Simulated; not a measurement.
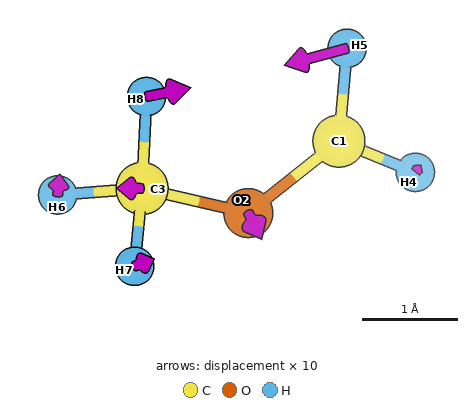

This is a relaxation of C₂H₅O (charge +1). The starting structure is drawn; purple arrows show the displacements, 10 times their true length. The two geometries are superimposed by the best rigid fit.

The picture is a ball-and-stick view, seen at a tilt.

Level of theory: RKS PBE0-D4/def2-TZVP. Settings: force threshold 0.005 eV/Å; at most 200 steps.

What did the optimiser do to the structure, and how much energy did it gain?

Answer. Over 7 accepted moves (8 points after the start) the energy falls by 0.074 eV. The largest force component goes from 1.5 to 0.0044 eV/Å. The line search rejected the trial step at point 4 of the run, counted from 0. The largest move after the best rigid fit is that of H5, 0.076 Å. By element the largest moves are H 0.076 Å, O 0.041 Å, C 0.032 Å. Some distances before and after: O2–C3 1.405 → 1.468 Å, C1–O2 1.227 → 1.231 Å. Bond angles that change, for instance: H6–C3–H7 106.3° → 110.9°, O2–C3–H8 113.3° → 109.6°, H4–C1–H5 118.7° → 122.2°.

Run time: the PBE0-D4/def2-TZVP relaxation behind this (8 atoms in its input) needed 15 s (wall time) on 2 threads of Arm Neoverse V1. Launch command: `dft run in.yaml --threads 2 --pin off --events-out ev --progress --plain --max-ram 4352MiB`. The host was shared, and the program was a development build.
